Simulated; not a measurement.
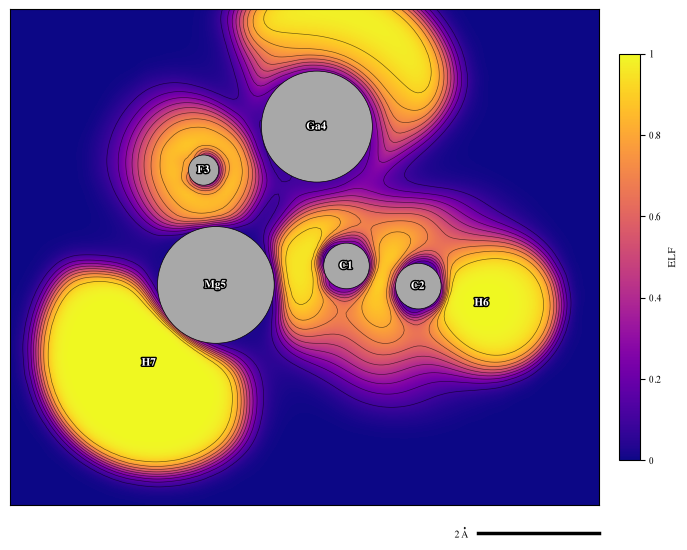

The picture shows: C2H2FGaMg. ELF on the molecular plane. Grey discs cover the atomic cores.

Geometry: PBE0-D3(BJ)/def2-SVP.

These are results of isolated molecule in a Gaussian basis; Kohn-Sham density functional theory, functional PBE0, not measurements.

Input file:

```
crystal:
  periodic: [false, false, false]
  atoms:
    - {symbol: C, position_ang: [-2.114438, 1.801192, -0.076148]}
    - {symbol: C, position_ang: [-2.242028, 2.231318, 1.071800]}
    - {symbol: F, position_ang: [-1.270578, 1.517444, -2.775477]}
    - {symbol: Ga, position_ang: [-0.674290, 2.967320, -1.526756]}
    - {symbol: Mg, position_ang: [-2.471774, 0.448630, -1.749042]}
    - {symbol: H, position_ang: [-2.344875, 2.617648, 2.072877]}
    - {symbol: H, position_ang: [-3.377422, -0.946206, -2.101473]}
basis:
  gaussian: {orbitals: def2-TZVPD}
hamiltonian: {xc: pbe0}
output: {forces: true, orbitals: {seedname: orbitals}}
```

Command:

```sh
dft run input.yaml --threads 2 --pin off --max-ram 4350MiB --events-out events.jsonl --progress --plain --runs-dir runs
```

> What do the fields say about this system?

- The plane passes through C, F, Ga, Mg and H nuclei.
- C–C (1.23 Å): the ELF peaks at about 0.90 between the atoms (a multiple bond).
- Mg–F (1.91 Å): the ELF peaks at about 0.85 in the valence shell of F, 0.5 Å from its nucleus, and is about 0.20 at the midpoint; an ionic contact with no shared pair.
- Ga–F (2.00 Å): the ELF peaks at about 0.85 in the valence shell of F, 0.5 Å from its nucleus, and is about 0.15 at the midpoint.
- C–Mg (2.18 Å): the ELF peaks at about 0.95 in the valence shell of C, 0.8 Å from its nucleus, and is about 0.70 at the midpoint.
- C–Ga (2.35 Å): the ELF peaks at about 0.80 in the valence shell of C, 0.7 Å from its nucleus, and is about 0.35 at the midpoint.

The run behind this (7 atoms in its input) took 8.1 s (wall time) on 2 threads of Arm Neoverse V2. The host was shared with other jobs. The program was a development build.
